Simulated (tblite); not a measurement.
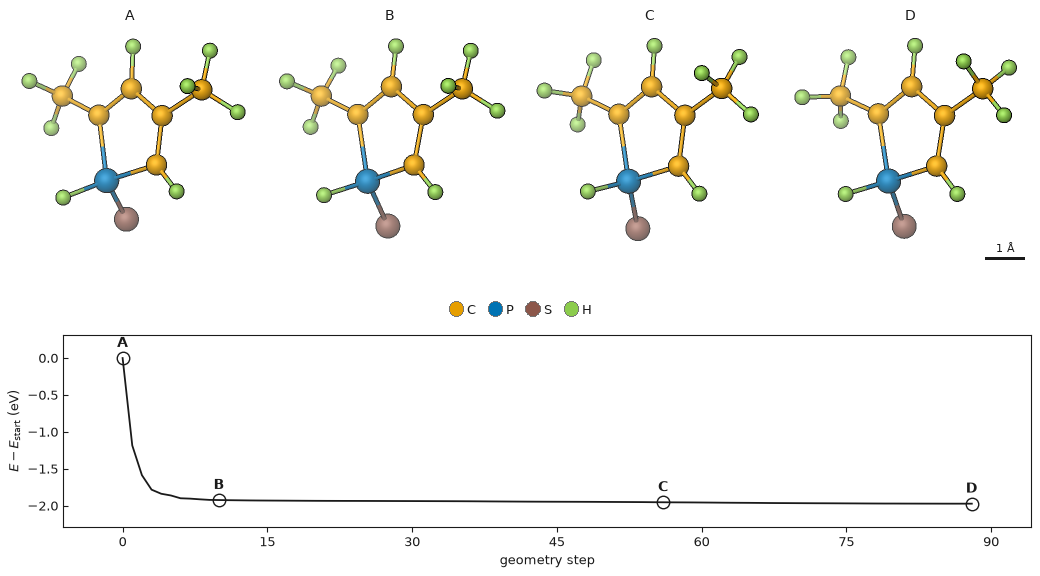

Frames of a relaxation of C₆H₉PS, marked on the history of the run. A ball-and-stick model, seen from a free direction.

All numbers below come from GFN2-xTB geometry optimisation, gas phase in tblite. 

Q: Describe the path.

A: The largest move after the best rigid fit is that of an H atom, 0.77 Å. By element the largest moves are H 0.77 Å, S 0.33 Å, C 0.08 Å, P 0.07 Å. Some distances before and after: P–S 1.699 → 1.932 Å, C–C 1.406 → 1.460 Å, C–C 1.532 → 1.489 Å, C–C 1.303 → 1.346 Å. Among the angles between lasting bonds that change: C–P–H 109.8° → 103.1°, C–P–S 113.5° → 120.0°, C–P–H 110.3° → 104.5°. Groups turn about C–C by about 45°, C–C by about 20°. Over 88 geometry steps the energy falls by 1.972 eV. From step 0 to 10: the S atom moves most (0.26 Å), energy −1.923 eV. From step 10 to 56: H atoms move most (0.40 Å), energy −0.030 eV. From step 56 to 88: H atoms move most (0.40 Å), energy −0.019 eV.
